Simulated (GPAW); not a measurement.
# Polarising N/Ru(0001) with a field along the normal

The dipole of the cell at several fields, atoms fixed. What does the strongest field give, and what length does the slope stand for?

How it was computed: GPAW 26.7.0, plane waves (500 eV), PAW setups, PBE, 13×13 mesh, a dipole layer in the vacuum; geometry relaxed without an applied field with GPAW. The cell's area is 6.31 Å², and e/ε0 = 180.95 V Å.

Results, with one row withheld:

| field (V/Å) | dipole (e Å) |
| --- | --- |
| −0.2 | −0.1466 |
| −0.1 | −0.1102 |
| −0.05 | −0.0921 |
| 0.05 | −0.0557 |
| 0.1 | −0.0375 |
| 0.2 | −0.0011 |
| 0.3 | ? |

**Question.** What is the dipole at 0.3 V/Å?

Worked answer. A line through the 6 points has the slope α = 0.364 e Å per V/Å and the intercept p₀ = −0.0739 e Å (r.m.s. residual 2.8e−05). At 0.3 V/Å it gives p = −0.0739 + 0.364 × 0.3 = 0.0352 e Å; the run gives 0.0354 e Å, so the response stays linear to 0.1 % of the induced part. Dividing by ε0 and the area: α/(ε0 A) = 0.364 × 180.95 / 6.31 = 10.42 Å, against 7.76 Å between the outer nuclei.

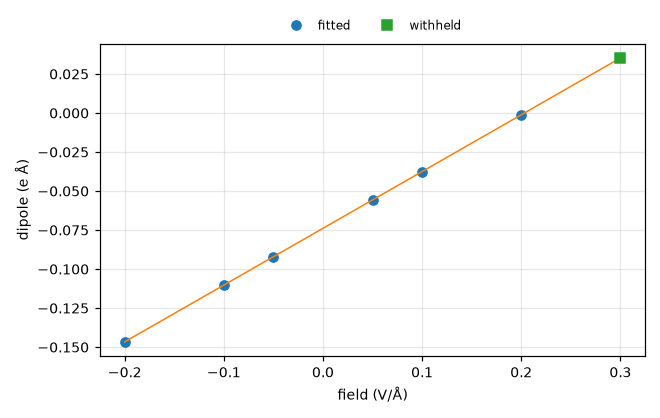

The line and the withheld run.

**Limits.** This is the electronic response alone; ions that move would add to it in polar layers. No run was spin-polarised, so magnetic states weren't tested.

Wall times in the study that this comes from, which may hold more runs than are used here (GPAW, PBE, Ru4N, 5 atoms, k-mesh 13×13, cutoff 500 eV), all on 1 thread of Arm Neoverse V1, shared host:

| run | runs | wall time |
| --- | --- | --- |
| relaxation | 1 | 28 min |
| whole script | 8 | 2.9 to 15 min each |
